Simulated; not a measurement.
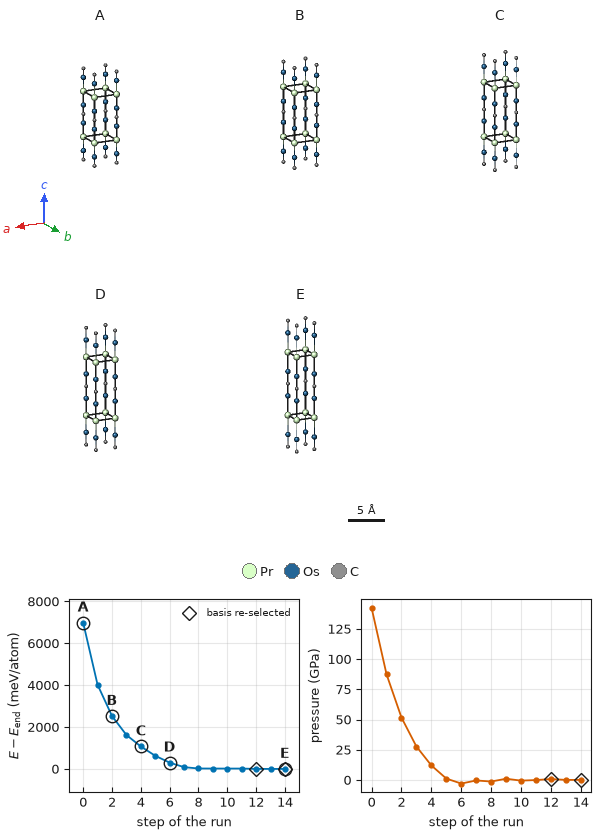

Frames of a relaxation of solid PrOs$_{2}$C (a generated structure, set up in P4/mmm) (coarse preliminary run), marked on the history of the run. Style: ball-and-stick. Shown: the cell of the calculation, from a free direction.

The calculation used DFT PBE, scalar-relativistic, plane waves, PAW; 4f electrons in the core of a trivalent norm-conserving potential. Set-up: plane-wave cutoff 660 eV; k-point mesh 6 × 6 × 4; occupations gaussian; smearing width 0.1 eV; no spin polarisation; cell and atoms relaxed; force threshold 0.04 eV/Å; at most 70 steps.

What happens along the run?

After 12 accepted moves (14 points after the start) the energy has fallen by 6989 meV per atom. The largest force component goes from 35 to 0.023 eV/Å. The pressure goes from 142.31 to 0.11 GPa. The SCF was repeated twice at an unchanged geometry on a basis and grid sized afresh for the cell, which shifted the energy by 16.0 meV per atom at most. The largest moves relative to the cell, 0.041 Å, are those of Os atoms. Pr and C stay in place. The volume changes by −12.5 %, with a = b 3.526 → 2.806 Å (−20.4 %), c 6.778 → 9.363 Å (+38.1 %). Among the contacts that change: C–Pr 3.389 → 4.681 Å, Os–Os 2.685 → 3.627 Å, Os–Pr 2.047 → 2.868 Å, Os–Os 3.526 → 2.806 Å. The space group stays P4/mmm (No. 123). Cost: 2.1 min on 1 thread of Intel(R) Xeon(R) Platinum 8259CL CPU @ 2.50GHz (Skylake/Cascade Lake), with other jobs on the host, peak memory 0.49 GiB. Energy changes below include the shifts from bases selected anew. From step 0 to 2: Os atoms move most (0.09 Å), volume +8.9 %, energy −4461 meV per atom. From step 2 to 4: Os atoms move most (0.03 Å), volume +3.3 %, energy −1456 meV per atom. From step 4 to 6: Os atoms move most (0.04 Å), volume −13.1 %, energy −771 meV per atom. From step 6 to 14: Os atoms move most (0.14 Å), volume −10.5 %, energy −301 meV per atom.

```csv
step,"E − E(0), meV/atom","largest force component, eV/Å","pressure, GPa","volume, Å³/atom",note
0,0.00,34.5009,142.31,21.063,
1,-2967.93,12.3902,87.41,22.060,
2,-4460.55,6.7028,51.66,22.947,
3,-5367.11,1.7431,27.71,23.603,
4,-5916.53,0.4970,12.05,23.693,
5,-6361.26,1.6951,1.21,22.323,
6,-6687.80,1.6144,-2.91,20.597,
7,-6904.65,0.8662,-0.35,18.791,
8,-6968.35,0.1219,-1.24,18.569,
9,-6971.09,0.1192,1.06,18.153,
10,-6971.69,0.0715,-0.49,18.438,
11,-6971.95,0.0043,-0.01,18.348,
12,-6987.93,0.0079,0.80,18.348,"same geometry, new basis"
13,-6988.98,0.0233,0.11,18.434,
14,-6988.99,0.0233,0.11,18.434,"same geometry, new basis"
```
